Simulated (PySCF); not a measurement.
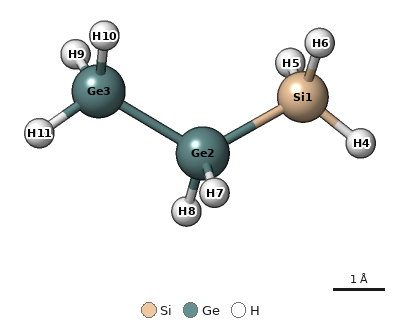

This is the input geometry for a relaxation of Ge2SiH8. A ball-and-stick model, seen at a tilt.

The start comes from GFN2-xTB. Its atoms were then displaced at random by about 0.01 Å.

All numbers below come from PBE0-D3(BJ)/def2-SVP geometry optimisation, gas phase (PySCF 2.14.0, density-fitted response routines).

```xyz
11

Si    1.9859    0.7431   -0.0060
Ge    0.2256   -0.8145   -0.1062
Ge   -2.0545   -0.0899    0.0769
H     3.2989    0.1161   -0.1530
H     1.8093    1.7370   -1.1016
H     1.9232    1.4860    1.2658
H     0.4122   -1.9010    0.9362
H     0.3094   -1.6399   -1.3727
H    -2.4571    0.8957   -0.9559
H    -2.3453    0.6257    1.3809
H    -3.0695   -1.1841    0.0199
```

Q: Where does the relaxation end?

A: The energy falls by 0.197 eV in 6 geometry steps. The largest move after the best rigid fit is that of H9, 0.24 Å. Largest moves by element: H 0.24 Å, Ge 0.16 Å, Si 0.12 Å. Among the contacts that change: Ge3–H9 1.483 → 1.541 Å, Ge3–H11 1.494 → 1.540 Å, Si1–H4 1.462 → 1.495 Å, Ge2–H8 1.514 → 1.543 Å. Bond angles that change, for instance: Si1–Ge2–Ge3 120.5° → 110.4°, H7–Ge2–H8 100.2° → 108.0°, H9–Ge3–H10 103.5° → 108.5°.

Final geometry:

```xyz
11

Si    1.8623    0.7525   -0.0098
Ge    0.2230   -0.9710   -0.1145
Ge   -2.0037   -0.0345    0.0934
H     3.2420    0.1940   -0.1496
H     1.6257    1.7378   -1.1093
H     1.7601    1.4642    1.3012
H     0.4624   -1.9928    1.0158
H     0.3384   -1.7132   -1.4622
H    -2.2524    0.9805   -1.0388
H    -2.1433    0.6938    1.4437
H    -3.0765   -1.1371    0.0145
```

The end point in the same view:

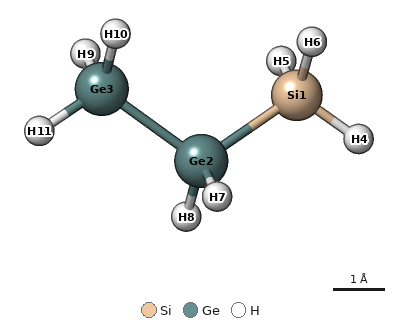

Cost: the PBE0-D3(BJ)/def2-SVP geometry optimisation behind this (11 atoms in its input) needed 81 s on one thread of Arm Neoverse N1, with a peak memory of 0.51 GiB. The host was shared with other jobs, which can slow a run.
